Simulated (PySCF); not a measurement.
# C5H8BNO2: what the fields show

Input

```
{"job": {"kind": "uv", "xc": "CAM-B3LYP", "basis": "def2-SVPD", "nstates": 8, "ntriplets": 3}, "charge": 0, "multiplicity": 1}
N      3.361275    -1.447521    -0.060205
C      2.684536    -0.532919     0.049692
C      1.814864     0.603328     0.193318
C      0.368330     0.165529     0.491565
C     -0.232072    -0.641496    -0.662828
C     -1.710708    -0.892844    -0.370572
O     -2.390367     0.309929    -0.070014
B     -1.713149     1.353271     0.447812
O     -0.389695     1.333477     0.739061
H      2.172767     1.229530     1.014648
H      1.836592     1.194871    -0.726033
H      0.363869    -0.447325     1.406698
H      0.301609    -1.583899    -0.786919
H     -0.148661    -0.057569    -1.582962
H     -2.207928    -1.335983    -1.239521
H     -1.819901    -1.577265     0.480401
H     -2.298359     2.338916     0.665950
```

Run with:

```sh
OMP_NUM_THREADS=1 python probes_run.py task.json out
```

Geometry: GFN2-xTB.

Theory: PySCF 2.14.0, CAM-B3LYP/def2-SVPD, SCF density, gas phase.

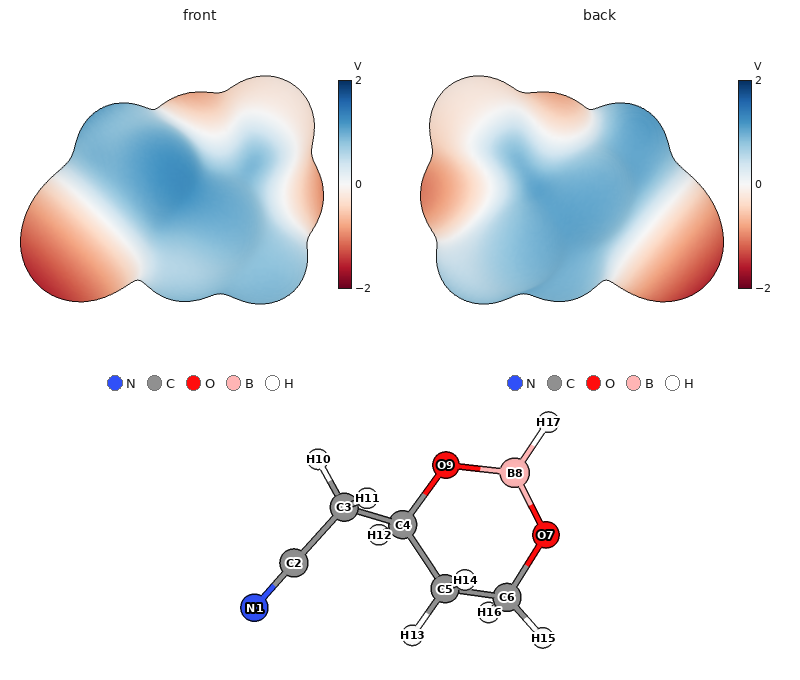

Figure 1. The molecular electrostatic potential painted on the density surface at 0.001 e/bohr³, seen from the front and from behind; the colour scale runs from red (negative) to blue (positive). The bare structure is drawn below in the same view.

**Where is the surface potential most negative and most positive?**

The most negative region (about −1.5 V) lies over N1, the most positive (about +1.2 V) over H11. N1 is a likely acceptor of a hydrogen bond.

**How polar is the molecule by this calculation?**

Its dipole moment is 1.26 D.

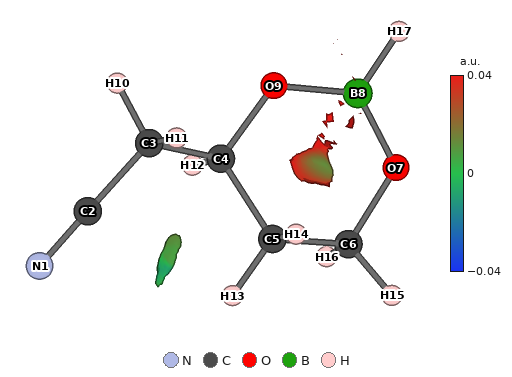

Figure 2. Non-covalent interaction (NCI) plot: the surface where the reduced density gradient is 0.6, for densities under 0.05 a.u., coloured by sign(λ₂)ρ; seen at a tilt.

**Which non-covalent interactions does the plot reveal?**

Near H13, C2 and C5: mostly steric crowding (olive to red); inside the ring or cage of C4, C5, C6, O7, B8 and O9: steric crowding (red).

Time and hardware: the TDDFT CAM-B3LYP/def2-SVPD run behind this (17 atoms in its input) needed 2.6 min (wall time) on one thread of Arm Neoverse N1, with a peak memory of 1.1 GiB. The host was shared with other jobs, which can slow a run.
